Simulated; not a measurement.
**Zn3F2: what a guessed cell relaxes into**

Aim: relax a trial structure of Zn3F2 and see where it ends.

Program: an electronic-structure code. Level of theory: DFT PBE, scalar-relativistic, plane waves, PAW. These are calculated values, not measurements.

### Step 1. The system as given

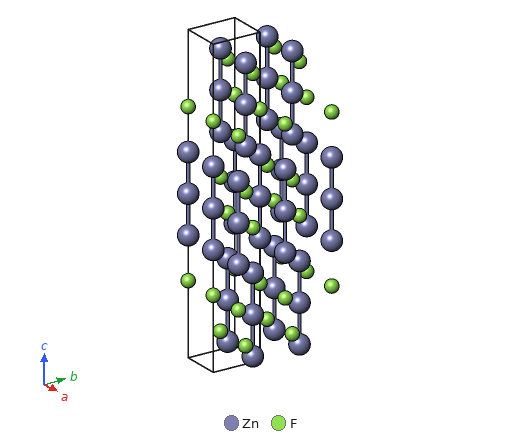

Start, viewed slightly off an axis; zinc blue, fluorine green. 2×2×1 cells are drawn. The cell drawn here is the conventional one.

Coordinates:

```cif
data_structure
_symmetry_space_group_name_H-M 'P 1'
_symmetry_Int_Tables_number 1
_cell_length_a 5.6761
_cell_length_b 5.6761
_cell_length_c 5.6761
_cell_angle_alpha 35.458
_cell_angle_beta 35.458
_cell_angle_gamma 35.458
_cell_volume 54.99
loop_
_atom_site_label
_atom_site_type_symbol
_atom_site_fract_x
_atom_site_fract_y
_atom_site_fract_z
_atom_site_occupancy
Zn1 Zn 0.50000 0.50000 0.50000 1
Zn2 Zn 0.37312 0.37312 0.37312 1
Zn3 Zn 0.62688 0.62688 0.62688 1
F1 F 0.76516 0.76516 0.76516 1
F2 F 0.23484 0.23484 0.23484 1
```

A structure generator made this guess: close-packed anion layers stacked AB|C, with sites between them filled layer by layer (R-3m, No. 166). Its size is a rough estimate.

### Step 2. A first look at the guess

input.yaml reads:

```yaml
crystal:
  lattice:
    - [1.72845096, 0.99792163, 5.31365463]
    - [-1.72845096, 0.99792163, 5.31365463]
    - [0.0, -1.99584325, 5.31365463]
  atoms:
    - { symbol: Zn, position: [0.5, 0.5, 0.5] }
    - { symbol: Zn, position: [0.37312144, 0.37312144, 0.37312144] }
    - { symbol: Zn, position: [0.62687856, 0.62687856, 0.62687856] }
    - { symbol: F, position: [0.76516081, 0.76516081, 0.76516081] }
    - { symbol: F, position: [0.23483919, 0.23483919, 0.23483919] }
basis:
  ecutwfc: 420
kpoints:
  mp_grid: { grid: [6, 6, 6] }
hamiltonian:
  xc: pbe
scf:
  occupations: { method: gaussian, width: 0.1 }
  lower_state_search: "off"
output:
  forces: true
  stress: true
  eigenvalues: true
```

On the command line:

```
$ dft run input.yaml --threads 1 --pin off --max-ram 2560MiB --backend cpu --events-out ev --progress --plain --runs-dir out
```

The program printed (excerpt; [...] marks lines left out):

```text
Warning: RAYON_NUM_THREADS=1 ignored (pool sized by the plan → 1); use --threads N
[...]
Pseudopotentials: kind: paw
Pseudopotential: Zn, paw, valence charge 12, recommended cutoff 420 eV (normal), Zn.paw
Pseudopotential: F, paw, valence charge 7, recommended cutoff 420 eV (normal), F.paw
Functional definition: PBE
[...]
Crystal: 5 atoms, lattice volume = 54.992 Å³
Basis set: ecut = 420 eV, 1067 PW (Γ), FFT grids on a1−a3, a2−a3, a3, exchange–correlation on 48×48×80 points (8 copies of the dense FFT grid, shifted against one another)
Bands: 30, of which v1, the nominal top of the filled ones, is band 25 counted from 1 (24 counted from 0)
Symmetry: 12 space group operations
[...]
SCF converged after 9 iterations
Free energy (F): -11567.400803 eV
[...]
E sigma→0 (E₀):  -11567.394555 eV
Entropy (-TS):   -0.012496 eV (-2.499 meV/atom)
Fermi energy:    12.165666 eV
[...]
--- Forces (eV/Å), atoms counted from 1 ---
  atom   1  Zn    -0.00000000    -0.00000000     0.00000000
  atom   2  Zn     0.00000000    -0.00000000    -3.62856757
  atom   3  Zn     0.00000000     0.00000000     3.62856757
  atom   4  F      0.00000000     0.00000000     1.56316387
  atom   5  F      0.00000000    -0.00000000    -1.56316387
[...]
--- Stress (GPa, compression-positive) ---
       43.382211       0.000000      -0.000000
        0.000000      43.382211       0.000000
       -0.000000       0.000000      99.724224
  P = ⅓ Tr σ = 62.1629 GPa (621.629 kbar)
--- Band table (eV; the first three rows and the last of 32) ---
[...]
```

It took 3.2 s on 1 thread of Intel Xeon at 2.70GHz, shared host; peak memory 0.36 GiB.

The probe gives pressure 62.2 GPa, largest force 3.63 eV/Å, gap on this mesh none (metal). A guess like this is first relaxed loosely on the coarse mesh.

### Step 3. Spin check on a coarse mesh

Changes to input.yaml since step 2:

```diff
@@ -9,4 +9,4 @@
     - { symbol: Zn, position: [0.62687856, 0.62687856, 0.62687856] }
-    - { symbol: F, position: [0.76516081, 0.76516081, 0.76516081] }
-    - { symbol: F, position: [0.23483919, 0.23483919, 0.23483919] }
+    - { symbol: F, position: [0.76516081, 0.76516081, 0.76516081], spin: 1.0 }
+    - { symbol: F, position: [0.23483919, 0.23483919, 0.23483919], spin: 1.0 }
 basis:
@@ -24 +24,4 @@
   eigenvalues: true
+  populations: true
+magnetization:
+  spin_polarized: true
```

On the command line:

```
$ dft run input.yaml --threads 1 --pin off --max-ram 2560MiB --backend cpu --events-out ev --progress --plain --runs-dir out
```

The program printed (excerpt; [...] marks lines left out):

```text
[...]
SCF converged after 19 iterations
Magnetization: 0.0000 μB (25.0000 up, 25.0000 down)
Absolute magnetization: 0.0000 μB (∫|ρ↑−ρ↓|, with the PAW one-centre terms)
Spin contamination: 0.0000 ħ² per cell (⟨S²⟩ above its minimum at these occupations)
[...]
        0.000000      43.382124       0.000000
       -0.000000       0.000000      99.724353
  P = ⅓ Tr σ = 62.1629 GPa (621.629 kbar)
--- Band table (eV; the first three rows and the last of 64) ---
[...]
--- Löwdin populations: 5 sites ---
  site symbol       q [e]    m [muB]
     0     Zn     11.2182     0.0000
     1     Zn     11.3275     0.0000
     2     Zn     11.3275     0.0000
     3      F      7.7315     0.0000
     4      F      7.7315     0.0000
  spilling = 0.013275 (of n_electrons = 50.000000)
```

Run time: 13 s. Hardware: 1 thread of Intel Xeon at 2.70GHz, shared host; peak memory 0.41 GiB.

Site by site:

| atom | Löwdin electrons |
| --- | --- |
| Zn1 | 11.22 |
| Zn2 | 11.33 |
| Zn3 | 11.33 |
| F4 | 7.73 |
| F5 | 7.73 |

The Löwdin counts miss 0.66 of the 50 electrons, which the atomic orbitals do not span, so they are no charges.

The same cell is solved with trial moments on F. The largest site moment that stays is 0.00 μB and the cell's total 0.00 μB. The workflow keeps spin only above 0.25 μB on a site, so the next run goes without spin.

[end of part 1 of 4]
